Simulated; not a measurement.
## Electronic structure of C3H9ClSi (SMILES CCC([SiH3])Cl) in real space

```yaml
atoms:
  - { symbol: C, position_ang: [-1.0917, 1.6949, 0.4996] }
  - { symbol: C, position_ang: [0.0542, 0.6998, 0.4568] }
  - { symbol: C, position_ang: [-0.2178, -0.5268, -0.3956] }
  - { symbol: Si, position_ang: [1.1720, -1.8062, -0.3686] }
  - { symbol: Cl, position_ang: [-0.4561, -0.0761, -2.1262] }
  - { symbol: H, position_ang: [-0.8454, 2.5437, 1.1407] }
  - { symbol: H, position_ang: [-2.0002, 1.2299, 0.8920] }
  - { symbol: H, position_ang: [-1.3145, 2.0778, -0.4977] }
  - { symbol: H, position_ang: [0.2708, 0.3430, 1.4715] }
  - { symbol: H, position_ang: [0.9664, 1.1884, 0.0998] }
  - { symbol: H, position_ang: [-1.1595, -0.9929, -0.0924] }
  - { symbol: H, position_ang: [1.3857, -2.2578, 1.0350] }
  - { symbol: H, position_ang: [2.4165, -1.1756, -0.8755] }
  - { symbol: H, position_ang: [0.8064, -2.9712, -1.2105] }
```

Geometry: PBE0-D4/def2-TZVP.

Computed with RKS PBE0-D4/def2-TZVPP.

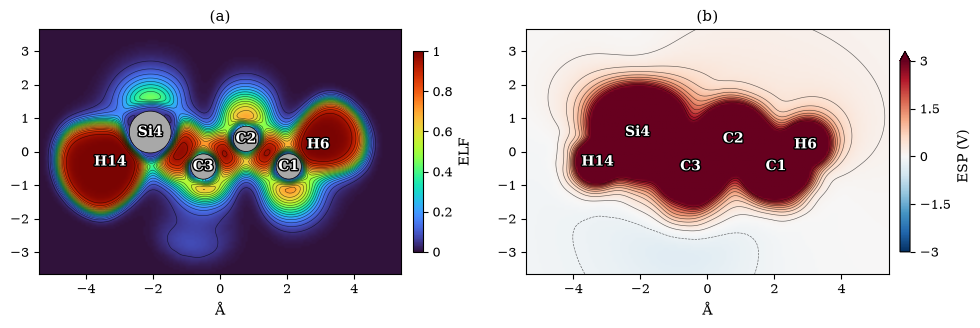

Figure 1. (a) ELF; (b) molecular electrostatic potential on the plane of atoms C2, C3 and Si4. Grey discs cover the atomic cores in the ELF map.

> What does the map show?

The section cuts through C, Si and H sites. C–C (1.52 Å): the ELF peaks at about 0.95 between the atoms, as expected for a covalent bond. C–Si (1.89 Å): the ELF peaks at about 0.95 between the atoms, as expected for a covalent bond. C–H (1.09 Å): the ELF climbs to about 1 towards the hydrogen, as it does in any bond to H (a covalent bond by its length). Si–H (1.48 Å): the ELF climbs to about 1 towards the hydrogen. In this plane, outside the dense part of the molecule, the potential is most negative (−0.3 V) near Cl5, which lies off the plane.

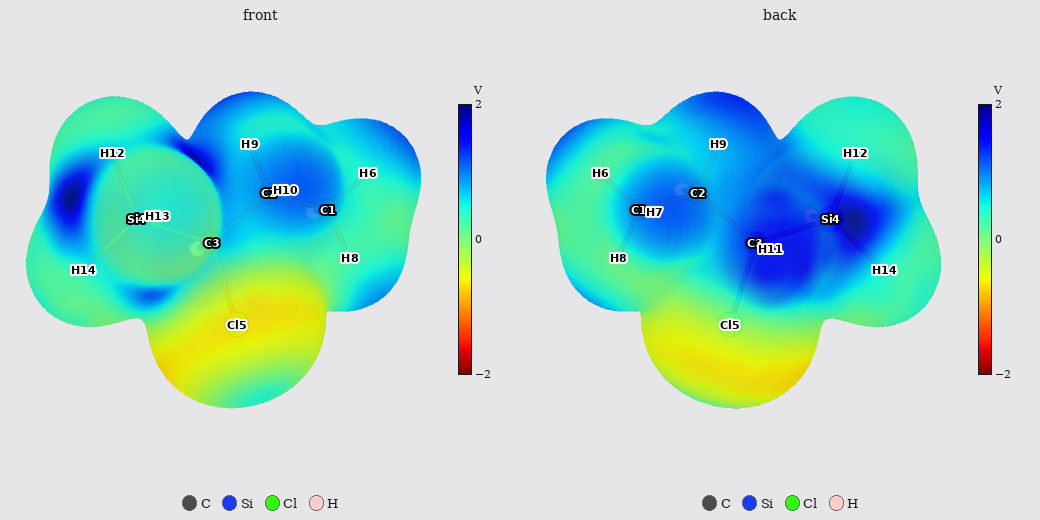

Figure 2. The molecular electrostatic potential painted on the density surface at 0.004 e/bohr³, seen from the front and from behind; the colour scale runs from red (negative) to blue (positive).

> Describe the electrostatic potential map.

The most negative region (about −0.7 V, or −16 kcal/mol for a unit charge) lies over Cl5, the most positive (about +1.8 V, or +42 kcal/mol for a unit charge) over Si4. Cl5 shows a σ-hole: about +0.5 V, or +12 kcal/mol for a unit charge at the tip opposite its bond, against about −0.4 V, or −9 kcal/mol for a unit charge on its flanks.

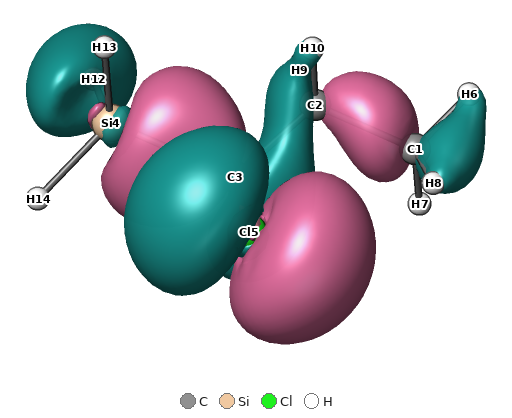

Figure 3. The HOMO at ±0.08 Å⁻³ᐟ² (teal and pink are the two phases), seen at a tilt.

> Where does this orbital lie, and at what energy?

It lies mainly on Cl5 (about 55 %), C3 (about 15 %) and Si4 (about 10 %). Its energy is −7.93 eV.

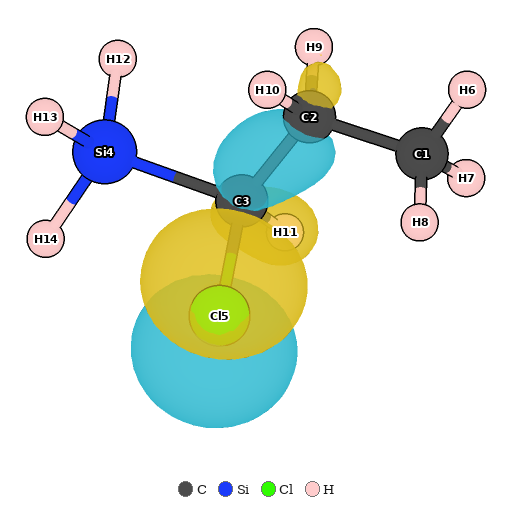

Figure 4. The HOMO−1 at ±0.15 Å⁻³ᐟ² (yellow and cyan are the two phases), seen at a tilt.

> Describe this orbital and give its energy.

By Hirshfeld shares it lies mainly on Cl5 (about 75 %) and C3 (about 10 %); largely a lone pair of Cl5. Its energy is −8.50 eV.

Timing: the PBE0-D4/def2-TZVPP single point behind this (14 atoms in its input) took 4.3 s of wall time on 4 threads of Arm Neoverse V2. The command was `dft run in.yaml --threads 4 --pin off --events-out ev --progress --plain --max-ram 10444MiB`. The host was shared with other jobs. The program was a development build.
